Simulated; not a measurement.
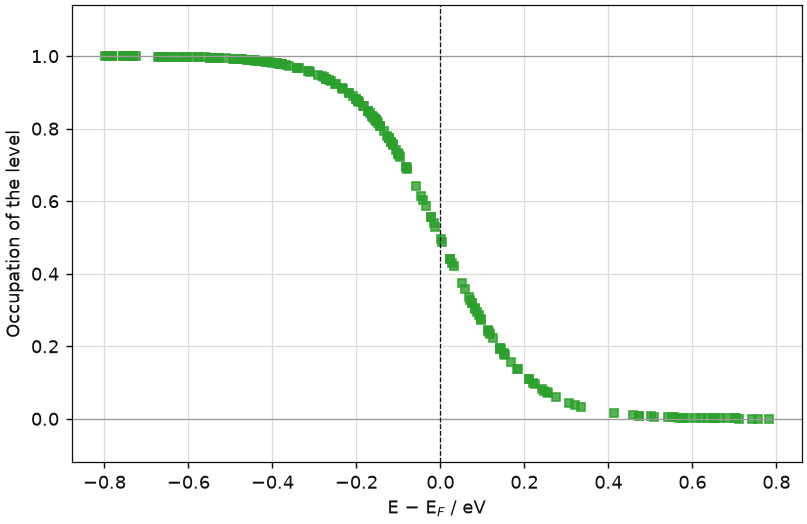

Occupations of the one-electron levels of the k mesh against their energy, from a run on SmNi$_{2}$SbP (defect cell), 5 atoms in the cell, with the program.

Q: Which smearing scheme was used (Fermi-Dirac, Gaussian, Methfessel-Paxton or cold), and about what width?

A: Fermi-Dirac smearing with a width of 0.1 eV. The occupations stay between 0 and 1 and have long exponential tails; the slope at the Fermi level is 1/(4 × width).

Run time: the run behind this (5 atoms in its input) took 16 min of wall time on one thread (processor not recorded). The program was a development build.
